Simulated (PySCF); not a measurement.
**Run report: C2H7BrOSi, spin–spin coupling calculation**

The run: spin–spin coupling calculation of C2H7BrOSi, SMILES [SiH3]OCCBr. Method and program: B97-2/def2-TZVP indirect spin-spin coupling, non-relativistic, gas phase (PySCF 2.14.0).

Some settings of this run were made unusual or wrong on purpose. The geometry comes from this level: GFN2-xTB. Figures and captions count atoms from 1; the log counts them from 0 in places.

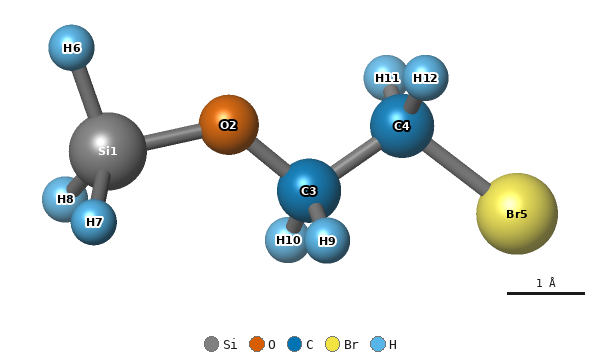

*The structure as given in the input (ball-and-stick view, seen at a tilt; atoms are numbered from 1 in the order of the input).*

Bond lengths as drawn: Br–C 1.93 Å, C–C 1.52 Å, C–H 1.09 to 1.10 Å, C–O 1.39 Å, H–Si 1.45 to 1.47 Å and O–Si 1.63 Å.

### What the run reported

```json
{"quantity": "outcome", "value": "converged"}
{"quantity": "total energy", "value": "−3020.024303 hartree"}
{"quantity": "HOMO", "value": "−7.76 eV"}
{"quantity": "LUMO", "value": "−0.25 eV"}
{"quantity": "dipole moment", "value": "1.44 D"}
{"quantity": "hardware", "value": "1 CPU thread, shared host"}
{"quantity": "wall time", "value": "84 s"}
{"quantity": "peak memory", "value": "0.9 GiB"}
```

Some settings of this run were drawn to be unusual or wrong. It converged; results that depend on the unusual settings are not reference values. Spin–orbit coupling is left out, which matters for the heavy atoms.

### The input
```
{"job": {"kind": "j", "xc": "B97-2", "basis": "def2-TZVP", "scf": {"level_shift": 2.0, "max_cycle": 82}}, "charge": 0, "multiplicity": 1}
Si     2.140102    -0.122507     0.141374
O      0.554985     0.022347     0.476060
C     -0.513701     0.155603    -0.402462
C     -1.800223    -0.018125     0.386960
Br    -3.326504     0.177390    -0.785299
H      2.624618    -0.263569     1.502103
H      2.641384     1.062990    -0.557796
H      2.373382    -1.292368    -0.709861
H     -0.493976     1.147003    -0.874769
H     -0.456848    -0.598842    -1.197951
H     -1.854989    -1.010845     0.831901
H     -1.887031     0.740238     1.163713
```

The first line tells a small driver script what to run in PySCF; the rest is the geometry in Å.

Launch command:
```bash
OMP_NUM_THREADS=1 python <driver script> task.json out
```

### Output
```
final grid: 96232 points
cycle   1  E = -3019.6429355519  dE = -3.596e-01  |g| = 1.160e+00  |ddm| = 2.440e+00
cycle   2  E = -3019.9239515620  dE = -2.810e-01  |g| = 4.630e-01  |ddm| = 4.711e-01
cycle   3  E = -3019.9759196207  dE = -5.197e-02  |g| = 2.936e-01  |ddm| = 2.273e-01
cycle   4  E = -3019.9969607436  dE = -2.104e-02  |g| = 2.114e-01  |ddm| = 1.395e-01
cycle   5  E = -3020.0084056977  dE = -1.144e-02  |g| = 1.559e-01  |ddm| = 1.014e-01
cycle   6  E = -3020.0146399536  dE = -6.234e-03  |g| = 1.191e-01  |ddm| = 8.037e-02
cycle   7  E = -3020.0182303367  dE = -3.590e-03  |g| = 9.319e-02  |ddm| = 6.630e-02
cycle   8  E = -3020.0204245100  dE = -2.194e-03  |g| = 7.354e-02  |ddm| = 5.511e-02
cycle   9  E = -3020.0217624054  dE = -1.338e-03  |g| = 5.938e-02  |ddm| = 4.585e-02
cycle  10  E = -3020.0226530085  dE = -8.906e-04  |g| = 4.673e-02  |ddm| = 3.771e-02
cycle  11  E = -3020.0232026681  dE = -5.497e-04  |g| = 3.832e-02  |ddm| = 2.995e-02
cycle  12  E = -3020.0235533911  dE = -3.507e-04  |g| = 3.193e-02  |ddm| = 2.438e-02
cycle  13  E = -3020.0237969278  dE = -2.435e-04  |g| = 2.611e-02  |ddm| = 1.997e-02
cycle  14  E = -3020.0239559927  dE = -1.591e-04  |g| = 2.168e-02  |ddm| = 1.616e-02
cycle  15  E = -3020.0240648841  dE = -1.089e-04  |g| = 1.796e-02  |ddm| = 1.333e-02
cycle  16  E = -3020.0241389548  dE = -7.407e-05  |g| = 1.491e-02  |ddm| = 1.099e-02
cycle  17  E = -3020.0241892317  dE = -5.028e-05  |g| = 1.244e-02  |ddm| = 9.113e-03
cycle  18  E = -3020.0242240294  dE = -3.480e-05  |g| = 1.036e-02  |ddm| = 7.614e-03
cycle  19  E = -3020.0242480667  dE = -2.404e-05  |g| = 8.656e-03  |ddm| = 6.373e-03
cycle  20  E = -3020.0242646832  dE = -1.662e-05  |g| = 7.254e-03  |ddm| = 5.334e-03
cycle  21  E = -3020.0242762941  dE = -1.161e-05  |g| = 6.049e-03  |ddm| = 4.491e-03
cycle  22  E = -3020.0242843400  dE = -8.046e-06  |g| = 5.077e-03  |ddm| = 3.772e-03
cycle  23  E = -3020.0242899927  dE = -5.653e-06  |g| = 4.258e-03  |ddm| = 3.181e-03
cycle  24  E = -3020.0242939546  dE = -3.962e-06  |g| = 3.575e-03  |ddm| = 2.681e-03
cycle  25  E = -3020.0242967433  dE = -2.789e-06  |g| = 3.004e-03  |ddm| = 2.262e-03
cycle  26  E = -3020.0242987049  dE = -1.962e-06  |g| = 2.525e-03  |ddm| = 1.909e-03
cycle  27  E = -3020.0243000919  dE = -1.387e-06  |g| = 2.124e-03  |ddm| = 1.613e-03
cycle  28  E = -3020.0243010732  dE = -9.813e-07  |g| = 1.788e-03  |ddm| = 1.363e-03
cycle  29  E = -3020.0243017689  dE = -6.958e-07  |g| = 1.507e-03  |ddm| = 1.152e-03
cycle  30  E = -3020.0243022630  dE = -4.940e-07  |g| = 1.269e-03  |ddm| = 9.748e-04
cycle  31  E = -3020.0243026142  dE = -3.512e-07  |g| = 1.069e-03  |ddm| = 8.248e-04
cycle  32  E = -3020.0243028642  dE = -2.501e-07  |g| = 9.017e-04  |ddm| = 6.989e-04
cycle  33  E = -3020.0243030425  dE = -1.783e-07  |g| = 7.605e-04  |ddm| = 5.920e-04
cycle  34  E = -3020.0243031701  dE = -1.276e-07  |g| = 6.425e-04  |ddm| = 5.017e-04
cycle  35  E = -3020.0243032613  dE = -9.117e-08  |g| = 5.421e-04  |ddm| = 4.255e-04
cycle  36  E = -3020.0243033265  dE = -6.527e-08  |g| = 4.577e-04  |ddm| = 3.610e-04
cycle  37  E = -3020.0243033732  dE = -4.667e-08  |g| = 3.862e-04  |ddm| = 3.055e-04
cycle  38  E = -3020.0243034067  dE = -3.353e-08  |g| = 3.269e-04  |ddm| = 2.604e-04
cycle  39  E = -3020.0243034309  dE = -2.413e-08  |g| = 2.765e-04  |ddm| = 2.210e-04
cycle  40  E = -3020.0243034482  dE = -1.738e-08  |g| = 2.336e-04  |ddm| = 1.879e-04
cycle  41  E = -3020.0243034608  dE = -1.252e-08  |g| = 1.976e-04  |ddm| = 1.598e-04
cycle  42  E = -3020.0243034697  dE = -8.953e-09  |g| = 1.673e-04  |ddm| = 1.355e-04
cycle  43  E = -3020.0243034762  dE = -6.481e-09  |g| = 1.419e-04  |ddm| = 1.156e-04
cycle  44  E = -3020.0243034809  dE = -4.680e-09  |g| = 1.203e-04  |ddm| = 9.848e-05
cycle  45  E = -3020.0243034843  dE = -3.385e-09  |g| = 1.026e-04  |ddm| = 8.346e-05
cycle  46  E = -3020.0243034867  dE = -2.467e-09  |g| = 8.667e-05  |ddm| = 7.160e-05
cycle  47  E = -3020.0243034885  dE = -1.793e-09  |g| = 7.332e-05  |ddm| = 6.120e-05
cycle  48  E = -3020.0243034898  dE = -1.280e-09  |g| = 6.252e-05  |ddm| = 5.199e-05
cycle  49  E = -3020.0243034907  dE = -9.404e-10  |g| = 5.318e-05  |ddm| = 4.443e-05
cycle  50  E = -3020.0243034914  dE = -6.894e-10  |g| = 4.533e-05  |ddm| = 3.801e-05
cycle  51  E = -3020.0243034919  dE = -5.039e-10  |g| = 3.854e-05  |ddm| = 3.248e-05
cycle  52  E = -3020.0243034923  dE = -3.602e-10  |g| = 3.273e-05  |ddm| = 2.784e-05
cycle  53  E = -3020.0243034926  dE = -2.656e-10  |g| = 2.788e-05  |ddm| = 2.383e-05
level shift removed, Fock matrix diagonalised once more
converged SCF energy = -3020.0243034926

Indirect spin-spin couplings (Hz)
  i      j    bonds     total        FC       PSO       DSO        SD
  0 Si   1 O    1    -20.008   -14.574    -5.775     0.052     0.289
  0 Si   2 C    2      1.701     1.413     0.280     0.047    -0.038
  0 Si   3 C    3     -6.723    -6.628    -0.117     0.039    -0.018
  0 Si   5 H    1   -189.576  -189.920     1.057    -0.256    -0.456
  0 Si   6 H    1   -168.660  -169.116     1.130    -0.250    -0.425
  0 Si   7 H    1   -167.658  -168.103     1.118    -0.253    -0.419
  0 Si   8 H    3     -0.468    -0.494    -0.056     0.108    -0.026
  0 Si   9 H    3     -2.065    -2.101     0.008     0.035    -0.007
  0 Si  10 H    4      0.213     0.297    -0.185     0.135    -0.035
  0 Si  11 H    4      0.202     0.315    -0.226     0.169    -0.057
  1 O    2 C    1     18.578    19.383    -0.642    -0.163         -
  1 O    3 C    2    -13.316   -13.619     0.354    -0.051         -
  1 O    5 H    2    -16.785   -16.734    -0.068     0.017         -
  1 O    6 H    2     -2.727    -2.842    -0.061     0.177         -
  1 O    7 H    2     -2.624    -2.760    -0.033     0.169         -
  1 O    8 H    2     -2.658    -2.051    -0.625     0.018         -
  1 O    9 H    2     -1.704    -1.105    -0.624     0.025         -
  1 O   10 H    3     -1.148    -0.983    -0.044    -0.121         -
  1 O   11 H    3     -1.280    -1.100    -0.052    -0.128         -
  2 C    3 C    1     42.561    42.918    -0.682     0.325         -
  2 C    5 H    3      6.870     7.034     0.305    -0.469         -
  2 C    6 H    3      0.268     0.264     0.078    -0.074         -
  2 C    7 H    3      0.638     0.631     0.059    -0.052         -
  2 C    8 H    1    132.917   131.527     0.147     1.244         -
  2 C    9 H    1    130.816   129.401     0.160     1.255         -
  2 C   10 H    2     -3.844    -3.953     0.000     0.108         -
  2 C   11 H    2     -3.829    -3.938     0.002     0.107         -
  3 C    6 H    4      0.214     0.197     0.183    -0.166         -
  3 C    8 H    2     -2.926    -3.044    -0.052     0.170         -
  3 C    9 H    2     -3.051    -3.168    -0.057     0.175         -
  3 C   10 H    1    141.554   140.064     0.196     1.294         -
  3 C   11 H    1    141.684   140.197     0.194     1.292         -
  5 H    6 H    2      8.499     9.722     1.266    -2.488         -
  5 H    7 H    2      7.834     9.060     1.261    -2.486         -
  5 H    8 H    4     -0.885    -0.461     1.139    -1.563         -
  5 H    9 H    4     -0.910    -0.415     1.163    -1.658         -
  6 H    7 H    2     11.783    12.710     1.020    -1.947         -
  6 H    8 H    4      0.793     0.457    -0.451     0.786         -
  7 H    9 H    4      0.854     0.410    -0.722     1.166         -
  8 H    9 H    2     -8.251    -8.639     1.581    -1.192         -
  8 H   10 H    3     10.044    10.355     2.065    -2.376         -
  8 H   11 H    3      4.888     4.335     0.241     0.312         -
  9 H   10 H    3      4.976     4.411     0.216     0.349         -
  9 H   11 H    3      9.989    10.297     2.059    -2.368         -
 10 H   11 H    2     -7.625    -8.359     2.035    -1.302         -
```

Hardware: one thread of Arm Neoverse V1. The machine was shared with other jobs.
